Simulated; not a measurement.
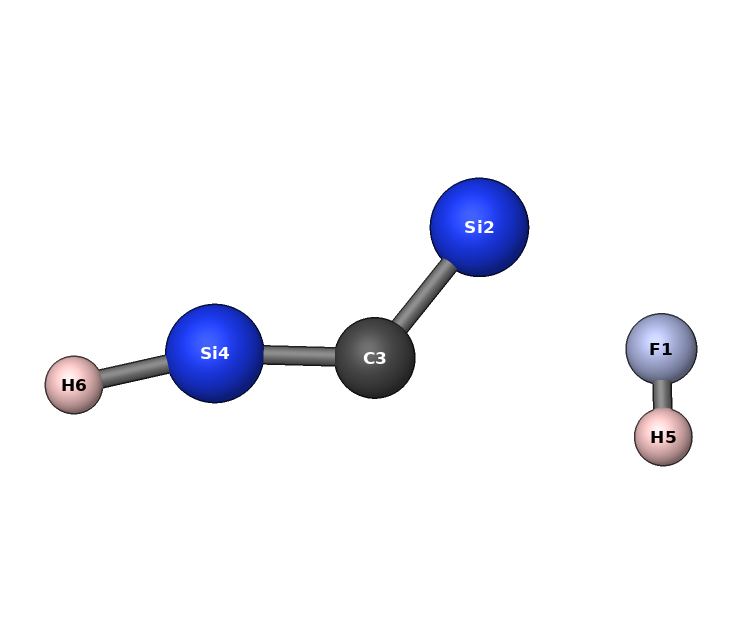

The questions are on Mulliken charges. The species has charge +1 and is a spin singlet. The geometry was computed by an optimisation with PBE0-D4/def2-TZVP. No frequency run is at hand to confirm it as a minimum. Method: RKS PBE0-D4/def2-TZVP.

Give the Mulliken charges atom by atom.

```
atom  value (e)
  F1      −0.32
 Si2       0.51
  C3      −0.21
 Si4       0.40
  H5       0.45
  H6       0.17
```

Mulliken values depend strongly on the basis set and can even reverse the polarity of a bond.

A run of the PBE0-D4/def2-TZVP calculation behind this (6 atoms in its input) took 40 s of wall time on 2 threads of Intel Xeon Platinum 8259CL. The host was shared with other jobs. The program was a development build.
